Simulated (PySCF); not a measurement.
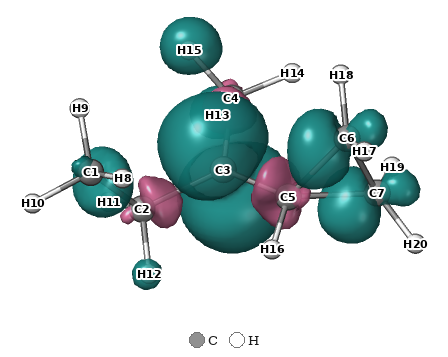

C7H13 (SMILES CC[C](C)C1CC1) (doublet). Isosurfaces of the spin density (α minus β) at +0.02 (teal) and −0.02 e/Å³ (pink), seen at an oblique angle.

Geometry: GFN2-xTB.

Computed with UKS B3LYP, pcH-1 on C H, non-relativistic, mean-field spin-orbit, GIAO (PySCF 2.14.0, density-fitted response routines).

```yaml
atoms:
  - { symbol: C, position_ang: [-2.1857, -1.1724, 0.1017] }
  - { symbol: C, position_ang: [-1.5143, -0.1365, -0.8175] }
  - { symbol: C, position_ang: [-0.2449, 0.3900, -0.2394] }
  - { symbol: C, position_ang: [-0.3150, 1.6089, 0.6100] }
  - { symbol: C, position_ang: [0.9739, -0.3732, -0.4139] }
  - { symbol: C, position_ang: [1.9954, -0.5621, 0.6998] }
  - { symbol: C, position_ang: [2.3472, 0.2745, -0.4827] }
  - { symbol: H, position_ang: [-1.5105, -2.0043, 0.2872] }
  - { symbol: H, position_ang: [-2.4442, -0.7197, 1.0557] }
  - { symbol: H, position_ang: [-3.0936, -1.5556, -0.3588] }
  - { symbol: H, position_ang: [-2.2163, 0.6847, -0.9823] }
  - { symbol: H, position_ang: [-1.3184, -0.6154, -1.7814] }
  - { symbol: H, position_ang: [-0.7053, 2.4564, 0.0385] }
  - { symbol: H, position_ang: [0.6574, 1.8862, 1.0065] }
  - { symbol: H, position_ang: [-0.9968, 1.4610, 1.4537] }
  - { symbol: H, position_ang: [0.8476, -1.2339, -1.0615] }
  - { symbol: H, position_ang: [2.4519, -1.5353, 0.7991] }
  - { symbol: H, position_ang: [1.8092, -0.0693, 1.6412] }
  - { symbol: H, position_ang: [2.4074, 1.3442, -0.3562] }
  - { symbol: H, position_ang: [3.0496, -0.1178, -1.2026] }
```

Describe the spin distribution.

Answer. The unpaired spin (1 electron) lies mostly on C3 (about 0.6), in electrons by Hirshfeld's partition.

Time and hardware: the PySCF run behind this (20 atoms in its input) took 71 s on one thread of Arm Neoverse V2, with a peak memory of 1 GiB. The host was shared with other jobs, which can slow a run.
